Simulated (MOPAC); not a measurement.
Run report: C4H8OSi, excited-state calculation (part 1 of 3)

C4H8OSi, SMILES O=C1CCC1[SiH3], computed with PM7-HH, closed shell, dispersion built in, COSMO solvent (MOPAC 23.2.5).

The atoms were displaced at random from an optimised geometry.

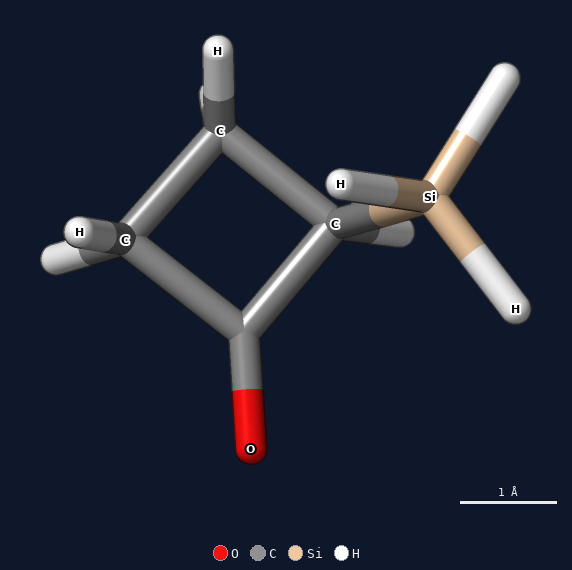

**Figure 1.** The structure as given in the input (stick view, seen at a tilt). Bond lengths as drawn: C–C 1.48 to 1.58 Å, C–H 1.05 to 1.10 Å, C–O 1.22 Å, C–Si 1.89 Å and H–Si 1.45 to 1.48 Å.

Input (run.mop)
```
PM7-HH CAMP-KING ITRY=80 ROOT=3 SINGLET PL CHARGE=0 MECI ++
C.I.=(7,4) EPS=40 1SCF NSPA=92 DAMP=0.5 CISD AUX(PRECISION=6) T=10M THREADS=1
C4H8OSi

O     -1.908262    -0.928028     1.240104
C     -0.939468    -0.279813     0.891013
C      0.403056     0.073100     1.638335
C      0.746257     0.947954     0.423196
C     -0.496512     0.408045    -0.344426
Si    -0.121733    -0.792708    -1.761162
H      1.035838    -0.775326     1.765638
H      0.272625     0.594321     2.557336
H      1.693938     0.723158    -0.056001
H      0.691682     2.030944     0.620020
H     -1.163685     1.139860    -0.684121
H      0.823054    -1.788930    -1.295660
H      0.454402     0.015177    -2.857210
H     -1.405024    -1.389888    -2.165736
```

Run on 1 thread of Arm Neoverse N1, 16 GiB of memory available, shared host.

Launch command:
```bash
mopac run.mop
```

Log
```
MOPAC v23.2.5
PM7-HH CALCULATION RESULTS

 *  PM7        - The PM7 Hamiltonian to be used
 *  CISD       - C.I. USES 1 AND 2 ELECTRON EXCITATIONS
 *  SINGLET    - SPIN STATE DEFINED AS A SINGLET
 *
 *
 *
 *                 CHARGE ON SYSTEM = 0
 *
 *
 *
 *  C.I.=(N,M) - 4 DOUBLY FILLED LEVELS USED IN A C.I. INVOLVING 7 M.O.'S
 *  ROOT       - IN A C.I. CALCULATION, ROOT "3" TO BE OPTIMIZED.
 *  EPS=40     - USE COSMO IMPLICIT SOLVATION MODEL
 *  NSPA=   92
 *  CAMP,KING- THE CAMP-KING CONVERGER TO BE USED
 *  1SCF       - DO 1 SCF AND THEN STOP
 *  THREADS=1  - MULTI-THREADING NOT USED
 *  ITRY=      - DO A MAXIMUM OF    80 ITERATIONS FOR SCF
 *  DAMP=      - DAMP SCF OSCILLATIONS USING DAMP=  0.50
 *  AUX        - OUTPUT AUXILIARY INFORMATION
 *  MECI       - M.E.C.I. WORKING TO BE PRINTED
 *  PL         - MONITOR CONVERGENCE IN DENSITY MATRIX
PM7-HH CAMP-KING ITRY=80 ROOT=3 SINGLET PL CHARGE=0 MECI C.I.=(7,4) EPS=40 1SCF NSPA=92 DAMP=0.5 CISD AUX(PRECISION=6) T=10M THREADS=1
 C4H8OSi

   ATOM   CHEMICAL          X               Y               Z
  NUMBER   SYMBOL      (ANGSTROMS)     (ANGSTROMS)     (ANGSTROMS)

     1       O         -1.90826200  *  -0.92802800  *   1.24010400  *
     2       C         -0.93946800  *  -0.27981300  *   0.89101300  *
     3       C          0.40305600  *   0.07310000  *   1.63833500  *
     4       C          0.74625700  *   0.94795400  *   0.42319600  *
     5       C         -0.49651200  *   0.40804500  *  -0.34442600  *
     6      Si         -0.12173300  *  -0.79270800  *  -1.76116200  *
     7       H          1.03583800  *  -0.77532600  *   1.76563800  *
     8       H          0.27262500  *   0.59432100  *   2.55733600  *
     9       H          1.69393800  *   0.72315800  *  -0.05600100  *
    10       H          0.69168200  *   2.03094400  *   0.62002000  *
    11       H         -1.16368500  *   1.13986000  *  -0.68412100  *
    12       H          0.82305400  *  -1.78893000  *  -1.29566000  *
    13       H          0.45440200  *   0.01517700  *  -2.85721000  *
    14       H         -1.40502400  *  -1.38988800  *  -2.16573600  *

          CARTESIAN COORDINATES

    NO.       ATOM           X           Y           Z

     1         O         -1.9083     -0.9280      1.2401
     2         C         -0.9395     -0.2798      0.8910
     3         C          0.4031      0.0731      1.6383
     4         C          0.7463      0.9480      0.4232
     5         C         -0.4965      0.4080     -0.3444
     6        Si         -0.1217     -0.7927     -1.7612
     7         H          1.0358     -0.7753      1.7656
     8         H          0.2726      0.5943      2.5573
     9         H          1.6939      0.7232     -0.0560
    10         H          0.6917      2.0309      0.6200
    11         H         -1.1637      1.1399     -0.6841
    12         H          0.8231     -1.7889     -1.2957
    13         H          0.4544      0.0152     -2.8572
    14         H         -1.4050     -1.3899     -2.1657

           Empirical Formula: C4 H8 O Si  =    14 atoms

      MOLECULAR POINT GROUP   :   C1

 SINGLET STATE CALCULATION

      RHF CALCULATION, NO. OF DOUBLY OCCUPIED LEVELS = 17

 ITERATION   1 PLS= 0.100E+01 0.000E+00 ENERGY     5676.918935 DELTAE 5576.9189355
 ITERATION   2 PLS= 0.113E+01 0.000E+00 ENERGY       39.884412 DELTAE-5637.0345231
 ITERATION   3 PLS= 0.726E-01 0.000E+00 ENERGY       10.926549 DELTAE  -28.9578630
 ITERATION   4 PLS= 0.578E-01 0.000E+00 ENERGY      -68.286437 DELTAE  -79.2129863
 ITERATION   5 PLS= 0.207E-01 0.000E+00 ENERGY      -14.822493 DELTAE   53.4639436
 ITERATION   6 PLS= 0.866E-02 0.000E+00 ENERGY      -15.487520 DELTAE   -0.6650270
 ITERATION   7 PLS= 0.792E-02 0.000E+00 ENERGY      -17.477499 DELTAE   -1.9899787
 ITERATION   8 PLS= 0.439E-02 0.000E+00 ENERGY      -16.214659 DELTAE    1.2628396
 ITERATION   9 PLS= 0.314E-02 0.000E+00 ENERGY      -16.245644 DELTAE   -0.0309842
 ITERATION  10 PLS= 0.240E-02 0.000E+00 ENERGY      -16.410545 DELTAE   -0.1649013
 ITERATION  11 PLS= 0.599E-03 0.000E+00 ENERGY      -16.297875 DELTAE    0.1126701
 ITERATION  12 PLS= 0.486E-03 0.000E+00 ENERGY      -16.299699 DELTAE   -0.0018247
 ITERATION  13 PLS= 0.412E-03 0.000E+00 ENERGY      -16.313655 DELTAE   -0.0139560
 ITERATION  14 PLS= 0.205E-03 0.000E+00 ENERGY      -16.303183 DELTAE    0.0104720
 ITERATION  15 PLS= 0.141E-03 0.000E+00 ENERGY      -16.303271 DELTAE   -0.0000879
 ITERATION  16 PLS= 0.104E-03 0.000E+00 ENERGY      -16.303591 DELTAE   -0.0003194
 ITERATION  17 PLS= 0.381E-04 0.000E+00 ENERGY      -16.303392 DELTAE    0.0001985
                           AFTER MECI, ENERGY     119.5891081
 ITERATION   1 PLS= 0.320E-04 0.000E+00 ENERGY      -20.394608 DELTAE -120.3946085
 ITERATION   2 PLS= 0.138E-01 0.000E+00 ENERGY      -20.872104 DELTAE   -0.4774952
 ITERATION   3 PLS= 0.105E-01 0.000E+00 ENERGY      -21.151313 DELTAE   -0.2792097
 ITERATION   4 PLS= 0.810E-02 0.000E+00 ENERGY      -22.985485 DELTAE   -1.8341717
 ITERATION   5 PLS= 0.964E-03 0.000E+00 ENERGY      -21.608318 DELTAE    1.3771669
 ITERATION   6 PLS= 0.694E-03 0.000E+00 ENERGY      -21.612837 DELTAE   -0.0045184
 ITERATION   7 PLS= 0.648E-03 0.000E+00 ENERGY      -21.642327 DELTAE   -0.0294905
 ITERATION   8 PLS= 0.327E-03 0.000E+00 ENERGY      -21.620185 DELTAE    0.0221423
 ITERATION   9 PLS= 0.235E-03 0.000E+00 ENERGY      -21.620406 DELTAE   -0.0002211
 ITERATION  10 PLS= 0.177E-03 0.000E+00 ENERGY      -21.621201 DELTAE   -0.0007947
 ITERATION  11 PLS= 0.559E-04 0.000E+00 ENERGY      -21.620692 DELTAE    0.0005087
                           AFTER MECI, ENERGY     118.3334513

 -------------------------------------------------------------------------------
 PM7-HH CAMP-KING ITRY=80 ROOT=3 SINGLET PL CHARGE=0 MECI C.I.=(7,4) EPS=40 1SCF NSPA=92 DAMP=0.5 CISD AUX(PRECISION=6) T=10M THREADS=1
 C4H8OSi

     1SCF WAS SPECIFIED, SO BFGS WAS NOT USED
     SCF FIELD WAS ACHIEVED

                              PM7-HH CALCULATION

          FINAL HEAT OF FORMATION =        118.33345 KCAL/MOL =     495.10716 KJ/MOL
          VAN DER WAALS AREA      =        143.83 SQUARE ANGSTROMS

          DIELECTRIC ENERGY       =         -0.30067 EV
          COSMO AREA              =        143.83 SQUARE ANGSTROMS
          COSMO VOLUME            =        140.47 CUBIC ANGSTROMS

          IONIZATION POTENTIAL    =         10.475706 EV          STATE:   3 SINGLET A
          HOMO LUMO ENERGIES (EV) =        -10.476  0.220
          NO. OF FILLED LEVELS    =         17
          MOLECULAR WEIGHT        =        100.1921         POINT GROUP:  C1

          MOLECULAR DIMENSIONS (Angstroms)

            Atom       Atom       Distance
            H    13    H     8     5.44846
            H     9    O     1     3.98279
            H    11    H    12     3.42064

          SCF CALCULATIONS        =          2

          WALL-CLOCK TIME         =      0.098 SECONDS
          COMPUTATION TIME        =      0.059 SECONDS

   ATOM   CHEMICAL          X               Y               Z
  NUMBER   SYMBOL      (ANGSTROMS)     (ANGSTROMS)     (ANGSTROMS)

     1       O         -1.90826200  *  -0.92802800  *   1.24010400  *
     2       C         -0.93946800  *  -0.27981300  *   0.89101300  *
     3       C          0.40305600  *   0.07310000  *   1.63833500  *
     4       C          0.74625700  *   0.94795400  *   0.42319600  *
     5       C         -0.49651200  *   0.40804500  *  -0.34442600  *
     6      Si         -0.12173300  *  -0.79270800  *  -1.76116200  *
     7       H          1.03583800  *  -0.77532600  *   1.76563800  *
     8       H          0.27262500  *   0.59432100  *   2.55733600  *
     9       H          1.69393800  *   0.72315800  *  -0.05600100  *
    10       H          0.69168200  *   2.03094400  *   0.62002000  *
    11       H         -1.16368500  *   1.13986000  *  -0.68412100  *
    12       H          0.82305400  *  -1.78893000  *  -1.29566000  *
    13       H          0.45440200  *   0.01517700  *  -2.85721000  *
    14       H         -1.40502400  *  -1.38988800  *  -2.16573600  *

                             CARTESIAN COORDINATES

   1    O       -1.908262000    -0.928028000     1.240104000
   2    C       -0.939468000    -0.279813000     0.891013000
   3    C        0.403056000     0.073100000     1.638335000
   4    C        0.746257000     0.947954000     0.423196000
   5    C       -0.496512000     0.408045000    -0.344426000
   6   Si       -0.121733000    -0.792708000    -1.761162000
   7    H        1.035838000    -0.775326000     1.765638000
   8    H        0.272625000     0.594321000     2.557336000
   9    H        1.693938000     0.723158000    -0.056001000
  10    H        0.691682000     2.030944000     0.620020000
  11    H       -1.163685000     1.139860000    -0.684121000
  12    H        0.823054000    -1.788930000    -1.295660000
  13    H        0.454402000     0.015177000    -2.857210000
  14    H       -1.405024000    -1.389888000    -2.165736000

           Empirical Formula: C4 H8 O Si  =    14 atoms

      MOLECULAR POINT GROUP   :   C1

                  EIGENVALUES
 -31.83849 -30.33005 -24.03130 -22.10177 -18.91479 -17.91411 -16.70192 -15.85382
 -15.49542 -14.14366 -13.39475 -12.94841 -12.89010 -12.54222 -12.28522 -11.48412
 -10.47571   0.22039   1.31667   2.22112   2.49243   2.50109   3.11710   3.32320
   3.97310   5.04193   5.29906   5.85666   6.14199   6.25138   6.40415   7.77531
  20.91621  20.94153  21.63688  21.70002  22.06502

              NET ATOMIC CHARGES AND DIPOLE CONTRIBUTIONS

  ATOM NO.   TYPE          CHARGE      No. of ELECS.   s-Pop       p-Pop       d-Pop
    1          O          -0.537729        6.5377     1.87892     4.65881
    2          C           0.122703        3.8773     1.13353     2.74377
    3          C          -0.336780        4.3368     1.08156     3.25522
    4          C          -0.110729        4.1107     1.06015     3.05058
    5          C          -0.254406        4.2544     1.08791     3.16650
    6         Si           0.039059        3.9609     0.91266     2.90576     0.14252
    7          H           0.172568        0.8274     0.82743
    8          H           0.182903        0.8171     0.81710
    9          H           0.201981        0.7980     0.79802
   10          H           0.205596        0.7944     0.79440
   11          H           0.204033        0.7960     0.79597
   12          H           0.033847        0.9662     0.96615
   13          H           0.037689        0.9623     0.96231
   14          H           0.039266        0.9607     0.96073
 DIPOLE           X         Y         Z       TOTAL
 POINT-CHG.     6.145     4.116    -3.001     7.982
 HYBRID        -0.542     0.384     0.878     1.101
 SUM            5.603     4.499    -2.123     7.493

          ATOMIC ORBITAL ELECTRON POPULATIONS

     Atom    s        px        py        pz      x^2-y^2     xz        z^2       yz        xy
    1  O   1.87892   1.42974   1.48567   1.74340
    2  C   1.13353   0.86024   0.97768   0.90584
    3  C   1.08156   1.06650   1.12781   1.06090
    4  C   1.06015   1.04693   1.06259   0.94105
    5  C   1.08791   1.07506   1.04839   1.04304
    6 Si   0.91266   1.04073   0.97873   0.88630   0.01284   0.02491   0.02617   0.04308   0.03552
    7  H   0.82743
    8  H   0.81710
    9  H   0.79802
   10  H   0.79440
   11  H   0.79597
   12  H   0.96615
   13  H   0.96231
   14  H   0.96073

          MULTI-ELECTRON CONFIGURATION INTERACTION CALCULATION

          COMPONENT OF SPIN  =  0.0

           NO OF CONFIGURATIONS CONSIDERED = 205

 CONFIGURATIONS CONSIDERED IN C.I.
 M.O. NUMBER :        14  15  16  17  18  19  20
          ENERGY

              1        1   1   1   1   0   0   0
          0.0000       1   1   1   1   0   0   0

              2        1   1   1   1   0   0   0
          3.7261       1   1   1   0   1   0   0

              3        1   1   1   1   0   0   0
          6.2493       1   1   1   0   0   1   0

              4        1   1   1   1   0   0   0
          6.6233       1   1   1   0   0   0   1

              5        1   1   1   1   0   0   0
          5.9770       1   1   0   1   1   0   0

              6        1   1   1   1   0   0   0
          7.0010       1   1   0   1   0   1   0

              7        1   1   1   1   0   0   0
          7.7542       1   1   0   1   0   0   1

              8        1   1   1   1   0   0   0
         10.1051       1   1   0   0   1   1   0

              9        1   1   1   1   0   0   0
         11.6925       1   1   0   0   1   0   1

             10        1   1   1   1   0   0   0
         13.9286       1   1   0   0   0   1   1

             11        1   1   1   1   0   0   0
          6.9437       1   0   1   1   1   0   0

             12        1   1   1   1   0   0   0
          7.5450       1   0   1   1   0   1   0

             13        1   1   1   1   0   0   0
          8.6987       1   0   1   1   0   0   1

             14        1   1   1   1   0   0   0
         10.4040       1   0   1   0   1   1   0

             15        1   1   1   1   0   0   0
         12.3920       1   0   1   0   1   0   1

             16        1   1   1   1   0   0   0
         14.2054       1   0   1   0   0   1   1

             17        1   1   1   1   0   0   0
         13.0183       1   0   0   1   1   1   0

             18        1   1   1   1   0   0   0
         15.3855       1   0   0   1   1   0   1

             19        1   1   1   1   0   0   0
         15.6997       1   0   0   1   0   1   1

             20        1   1   1   1   0   0   0
          7.2611       0   1   1   1   1   0   0

             21        1   1   1   1   0   0   0
          8.1167       0   1   1   1   0   1   0

             22        1   1   1   1   0   0   0
          9.0626       0   1   1   1   0   0   1

             23        1   1   1   1   0   0   0
         11.0276       0   1   1   0   1   1   0

             24        1   1   1   1   0   0   0
         12.8077       0   1   1   0   1   0   1

             25        1   1   1   1   0   0   0
         14.8754       0   1   1   0   0   1   1

             26        1   1   1   1   0   0   0
         13.4057       0   1   0   1   1   1   0

             27        1   1   1   1   0   0   0
         15.5650       0   1   0   1   1   0   1

             28        1   1   1   1   0   0   0
         16.1335       0   1   0   1   0   1   1

             29        1   1   1   1   0   0   0
         14.0101       0   0   1   1   1   1   0

             30        1   1   1   1   0   0   0
         16.5700       0   0   1   1   1   0   1

             31        1   1   1   1   0   0   0
         16.7158       0   0   1   1   0   1   1

             32        1   1   1   0   1   0   0
          3.7261       1   1   1   1   0   0   0

             33        1   1   1   0   1   0   0
          8.6294       1   1   1   0   1   0   0

             34        1   1   1   0   1   0   0
         11.1322       1   1   1   0   0   1   0

             35        1   1   1   0   1   0   0
         11.2424       1   1   1   0   0   0   1

             36        1   1   1   0   1   0   0
         10.1811       1   1   0   1   1   0   0

             37        1   1   1   0   1   0   0
         11.1847       1   1   0   1   0   1   0

             38        1   1   1   0   1   0   0
         11.6741       1   1   0   1   0   0   1

             39        1   1   1   0   1   0   0
         11.0497       1   0   1   1   1   0   0
```
